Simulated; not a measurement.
The calculation's input:

```
crystal:
  lattice:
    - [1.4569529481, 0.8411721768, 11.8978912121]
    - [-1.4569529481, 0.8411721768, 11.8978912121]
    - [0.0, -1.6823443536, 11.8978912121]
  atoms:
    - { symbol: Al, position: [0.6996232027, 0.6996232027, 0.6996232027] }
    - { symbol: Al, position: [0.3003767973, 0.3003767973, 0.3003767973] }
    - { symbol: Cr, position: [0.1002479794, 0.1002479794, 0.1002479794], spin: 2.31 }
    - { symbol: Cr, position: [0.8997520206, 0.8997520206, 0.8997520206], spin: 2.31 }
    - { symbol: Cr, position: [0.5, 0.5, 0.5], spin: 2.31 }
    - { symbol: "N", position: [0.3983228098, 0.3983228098, 0.3983228098] }
    - { symbol: "N", position: [0.0, 0.0, 0.0] }
    - { symbol: "N", position: [0.6016771902, 0.6016771902, 0.6016771902] }
    - { symbol: "N", position: [0.200179011, 0.200179011, 0.200179011] }
    - { symbol: "N", position: [0.799820989, 0.799820989, 0.799820989] }
basis:
  ecutwfc: 420
kpoints:
  mp_grid: { grid: [12, 12, 12] }
hamiltonian:
  xc: pbe
scf:
  occupations: { method: gaussian, width: 0.1 }
output:
  forces: true
  stress: true
  eigenvalues: true
  populations: true
  write_density: true
  write_potential: true
  elf: true
  volumetric_format: npy
magnetization:
  spin_polarized: true
relax:
  adjacent_minimum: "off"
  f_tol: 0.01
  max_steps: 80
  cell: { stress_tol: 0.05 }
```

Command:

```sh
dft run input.yaml --threads 4 --pin off --max-ram 8192MiB --backend cpu --events-out ev --progress --plain --runs-dir out
```

Below, planes, directions and counts refer to the conventional cell (a = 2.91 Å, b = 2.91 Å, c = 35.76 Å, α = 90.00°, β = 90.00°, γ = 120.00°).

The fields are those of the run's last geometry, not of the input's.

Space group R-3m; a structure generated by program, which may or may not match a known phase; the SCF solution may not be the lowest one; the program warned that another magnetic order may lie lower; spin-polarised.

Theory: DFT PBE, scalar-relativistic, plane waves, PAW.

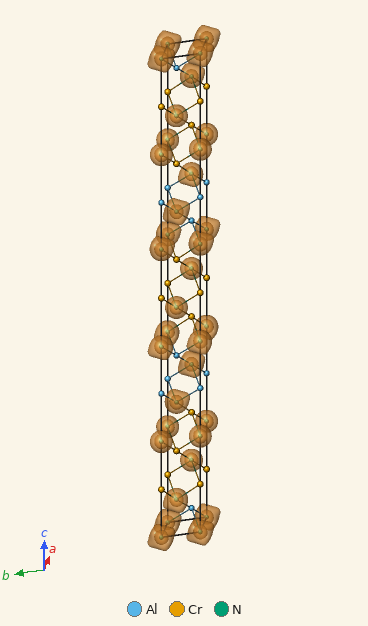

Al₂Cr₃N₅. Isosurface of the ELF at 0.75 (orange), seen at an oblique angle. Core shells and regions of very low density are left out. Sticks mark near contacts.

Core electrons are frozen (PAW), and the valence fields are smoothed inside the atomic spheres.

**Describe the localisation domains.**

At this value the surface marks out nine regions on N in which the atom's valence shell and bonds are merged and six regions wrapped around N (the valence shell of each), counted in one cell of 30 atoms. Regions shared between cells count once. Along the contacts the grid gives the following. Al–N (2.03 Å): the ELF peaks at about 0.85 in the valence shell of N, 0.7 Å from its nucleus, and is about 0.80 at the midpoint. Cr–N (2.06 Å): the ELF peaks at about 0.80 in the valence shell of N, 0.7 Å from its nucleus, and is about 0.20 at the midpoint: no localised pair shows between them.

The PBE cell relaxation behind this (10 atoms in its input) took 4.6 min of wall time on 4 threads of Arm Neoverse V1, with a peak memory of 1.4 GiB. The host was shared with other jobs. The program was a development build.
